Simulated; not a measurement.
## Atom list for Random start for liquid SrI2 at 900 K (135 atoms)

135 atoms (45 Sr, 90 I) packed at random in a cube at 4.01 g/cm³ and pushed apart as soft spheres, cations and anions kept from their own kind; a start for melting by ab initio MD, not an equilibrated structure. The density is the measured one of the melt at 900 K (4.0065 g/cm³).

Geometry: the geometry as built. Computed with an electronic-structure code: Kohn-Sham DFT, PBE+D3(BJ), PAW (set soft_2, large core), plane waves; cutoff 420 eV, Γ point, fermi-dirac smearing of 0.116 eV; density 4.01 g/cm³.

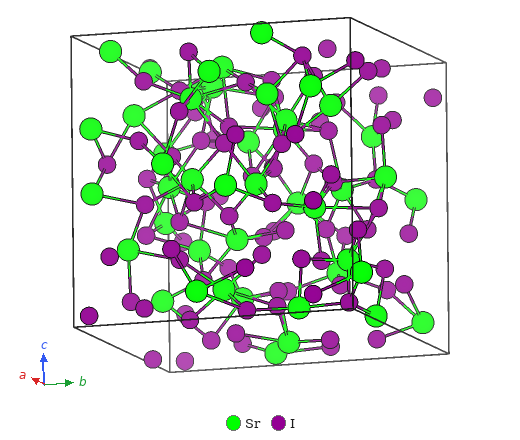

The structure (strontium green, iodine purple). Bonds to atoms that aren't drawn are left out. Some periodic images of atoms are drawn too.

Cell vectors (Å):

```
18.535 0.000 0.000
0.000 18.535 0.000
0.000 0.000 18.535
```

Positions in Å, forces in eV/Å:

```tsv
atom	x	y	z	fx	fy	fz
Sr1	8.716	3.065	10.234	-0.123	0.894	-0.038
Sr2	17.631	5.690	10.182	0.706	-0.387	0.532
Sr3	10.506	17.317	0.858	-0.832	-0.159	-0.097
Sr4	5.357	7.190	13.381	-0.739	-0.328	-1.005
Sr5	10.986	1.554	14.539	0.348	-0.048	-0.827
Sr6	7.787	10.417	13.622	-0.123	0.349	-0.474
Sr7	15.484	11.926	14.575	0.074	-0.411	-0.445
Sr8	18.212	8.052	1.832	-0.292	-0.145	1.382
Sr9	13.376	15.425	13.947	-0.595	-0.049	-0.153
Sr10	6.411	4.230	6.469	-0.517	0.311	0.803
Sr11	7.327	5.532	16.691	-0.513	0.002	-0.123
Sr12	17.486	9.791	8.582	0.537	0.342	-0.046
Sr13	8.315	1.744	17.716	-0.969	-0.658	-0.030
Sr14	9.186	17.580	9.897	0.079	-0.580	-0.523
Sr15	13.388	10.425	9.259	-0.426	-0.482	-0.086
Sr16	16.031	0.434	8.846	0.302	-0.023	-0.353
Sr17	12.500	16.184	4.194	-0.291	-0.486	0.580
Sr18	13.770	13.317	1.128	-0.332	-0.786	0.774
Sr19	17.410	15.485	14.563	0.741	0.454	-0.040
Sr20	13.236	6.139	9.826	-0.436	-0.301	-0.278
Sr21	4.569	1.390	8.686	-0.495	-0.169	-0.414
Sr22	6.946	13.935	9.665	-0.317	-0.645	-0.384
Sr23	1.516	16.967	9.682	-0.313	-0.500	-1.009
Sr24	17.827	12.414	18.073	1.090	0.320	1.101
Sr25	15.518	0.220	13.076	0.168	0.875	0.086
Sr26	3.180	9.705	9.667	0.361	0.278	-0.130
Sr27	3.365	8.200	0.174	-0.634	0.020	-0.278
Sr28	1.961	3.046	17.526	-0.027	-0.275	-0.350
Sr29	5.069	6.607	3.481	-0.354	0.465	0.714
Sr30	7.688	2.201	3.199	-0.584	-1.248	-0.373
Sr31	17.877	8.915	15.830	0.750	-0.566	-0.759
Sr32	2.985	12.257	5.081	0.227	0.171	-0.472
Sr33	16.275	18.347	2.684	1.309	0.613	0.377
Sr34	13.837	1.009	18.220	0.790	1.357	-0.231
Sr35	2.870	14.579	13.637	1.003	-0.416	0.301
Sr36	2.501	17.679	1.651	0.598	-0.295	0.229
Sr37	11.019	7.443	17.245	-0.238	0.560	0.243
Sr38	6.848	10.261	0.203	0.968	1.227	0.696
Sr39	13.084	8.125	2.726	-0.252	0.078	0.737
Sr40	13.030	1.782	5.662	0.021	0.720	0.197
Sr41	12.757	14.077	7.637	-0.158	0.217	-0.439
Sr42	14.095	6.401	14.831	0.517	-0.041	-0.607
Sr43	3.606	1.036	13.284	-0.362	0.113	1.074
Sr44	8.734	7.539	6.629	-0.067	1.358	0.480
Sr45	11.580	11.825	13.512	-0.639	-0.440	-0.272
I46	11.318	13.611	16.242	0.608	0.172	-0.290
I47	15.603	3.689	1.414	-0.161	-0.980	-0.189
I48	14.070	8.563	11.862	0.086	-0.251	-0.151
I49	8.311	17.091	16.976	0.481	0.581	0.476
I50	0.771	3.341	14.491	0.198	-0.218	0.275
I51	10.417	13.697	4.624	1.053	0.752	0.232
I52	2.367	7.789	12.193	0.769	0.038	0.011
I53	6.348	13.547	3.707	-0.405	-0.015	-0.045
I54	14.280	3.346	8.250	0.254	-0.574	-0.130
I55	3.612	17.184	7.177	0.294	0.695	0.520
I56	2.663	11.603	0.487	0.090	-1.020	-0.050
I57	11.809	8.080	7.610	0.167	-0.179	0.303
I58	5.362	4.600	0.913	0.303	0.263	-0.214
I59	14.472	3.397	16.074	-0.481	-0.391	-0.273
I60	12.269	1.661	2.482	-0.121	-0.290	-0.139
I61	10.221	10.666	1.950	0.497	-0.390	-0.364
I62	15.561	12.245	7.592	-0.432	-0.160	0.278
I63	10.174	14.473	9.606	0.464	0.112	0.181
I64	6.531	0.849	11.249	-0.114	-0.261	0.101
I65	1.303	14.468	16.508	-0.531	0.151	-0.354
I66	18.163	10.717	11.647	-0.308	-0.242	-0.171
I67	15.723	7.113	7.935	-0.110	0.163	0.343
I68	15.404	3.353	12.137	0.313	0.212	-0.341
I69	5.500	8.200	7.228	0.509	-0.658	-0.187
I70	14.880	10.241	0.990	0.316	0.328	-0.360
I71	1.092	12.121	7.747	0.079	-0.531	0.213
I72	5.791	4.501	9.671	0.169	-0.291	-0.609
I73	14.902	15.927	9.276	-0.157	0.110	0.177
I74	8.482	13.588	13.208	0.517	-0.456	-0.072
I75	12.829	0.353	11.217	0.174	-0.247	0.534
I76	10.446	10.587	10.702	0.294	0.281	0.282
I77	11.449	17.876	7.551	0.292	0.086	-0.324
I78	4.651	3.459	15.632	0.583	0.333	-0.178
I79	13.109	10.669	4.785	0.039	-0.381	-0.034
I80	18.156	11.267	3.134	-0.051	-0.254	-0.541
I81	18.313	15.892	7.100	-0.118	0.155	0.333
I82	15.921	6.895	17.503	0.128	0.196	0.163
I83	5.422	16.801	14.159	-0.584	0.352	-0.289
I84	11.980	5.465	1.134	-0.068	0.585	-0.384
I85	8.561	5.215	4.207	-0.419	-0.094	-0.119
I86	13.840	16.671	1.249	-0.401	-0.217	-0.232
I87	4.108	15.214	10.676	-0.178	0.195	0.060
I88	5.530	17.506	3.631	0.273	0.572	-0.071
I89	9.557	17.599	3.985	-0.032	0.288	-0.548
I90	12.250	17.548	16.169	-0.088	0.409	0.147
I91	0.605	1.177	8.146	-0.177	0.190	0.157
I92	0.086	0.198	12.037	-0.255	-0.055	0.223
I93	1.397	5.325	1.272	0.242	0.744	0.103
I94	7.939	13.372	18.526	-0.089	-0.226	0.156
I95	15.265	14.223	16.895	0.123	-0.202	-0.131
I96	2.638	8.786	4.190	0.056	-0.131	-0.772
I97	7.380	15.723	6.958	0.188	0.154	0.961
I98	5.230	13.004	15.544	-0.094	-0.165	-0.116
I99	7.282	8.070	10.859	-0.273	0.171	0.741
I100	10.385	4.294	7.701	-0.359	0.140	-0.010
I101	0.007	1.015	0.654	-0.165	-0.024	-0.135
I102	13.981	5.514	4.651	-0.389	0.007	-0.026
I103	10.494	7.675	13.535	0.188	0.140	0.753
I104	1.889	6.878	16.105	0.091	0.108	0.553
I105	5.131	12.217	7.552	-0.185	-0.171	0.166
I106	13.263	9.753	15.802	0.296	0.061	-0.207
I107	4.392	15.262	0.462	-0.127	0.052	0.079
I108	17.969	6.327	4.663	-0.177	0.479	-0.588
I109	8.388	7.277	0.713	-0.133	-0.228	-0.580
I110	17.244	6.683	13.522	-0.474	0.117	0.017
I111	3.326	5.099	5.804	0.892	-0.524	-0.083
I112	5.219	0.668	18.507	0.545	0.434	0.005
I113	7.812	1.183	7.425	-0.448	0.404	-0.122
I114	15.236	14.015	3.969	-0.813	0.406	-0.207
I115	6.574	9.512	3.555	-0.141	-0.388	-0.578
I116	1.906	10.766	14.990	-0.734	0.160	0.233
I117	3.039	2.109	3.096	0.283	-0.199	0.029
I118	5.324	11.502	11.731	-0.273	-0.167	-0.084
I119	10.564	4.443	16.019	-0.460	-0.328	0.236
I120	17.767	2.153	4.467	-0.514	-0.438	-0.040
I121	2.171	18.383	15.976	-0.009	0.051	-0.241
I122	9.560	17.488	13.147	0.130	0.325	-0.113
I123	14.562	12.563	11.500	-0.631	0.287	0.609
I124	2.205	15.220	3.931	-0.036	-0.169	0.057
I125	15.010	17.711	5.635	-0.174	0.223	0.030
I126	16.260	18.081	16.191	-0.005	0.001	-0.199
I127	18.343	14.751	11.383	0.145	-0.092	0.903
I128	1.202	7.430	8.336	-0.131	0.302	0.002
I129	8.873	10.790	6.978	0.104	-0.412	-0.041
I130	7.628	4.833	13.261	-0.172	-0.114	0.445
I131	9.283	10.125	16.518	-0.002	0.053	-0.304
I132	5.350	8.974	16.128	0.234	-0.438	-0.096
I133	1.894	4.065	10.671	0.125	-0.386	-0.059
I134	11.414	4.182	11.712	-0.191	-0.334	0.310
I135	17.749	15.626	1.237	-0.170	-0.033	-0.078
```

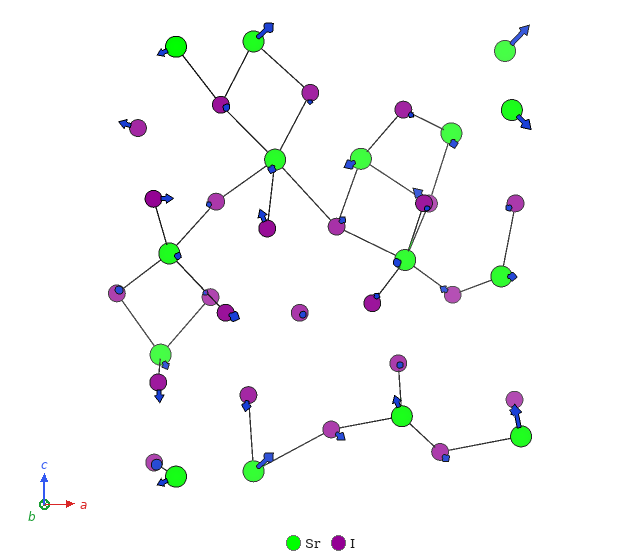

The forces as arrows, the longest 1.71 eV/Å. Drawn is a slice 5 Å thick, seen along the normal of the ac plane. Bonds to atoms that aren't drawn are left out.

Only the Γ point is sampled, in a cell whose shortest periodic width is 19 Å.

The r.m.s. force component is 0.430 eV/Å; the longest force, 1.71 eV/Å, acts on Sr38.

Measured cost: 4.1 s on 1 × NVIDIA GB200 with 32 threads of Arm Neoverse V2, shared host (SCF, PBE+D3(BJ), SrI2, 135 atoms, k-mesh 1×1×1, cutoff 420 eV).

[Logs are printed without paths, hosts, clocks, repeated set-up lines and the standing remarks that a program may print on its own settings, such as how far it seeks lower states.]

[Hosts, paths, dates, database ids (printed as entryN), source tags and the programs' standing remarks are cut or masked in the printed files.]
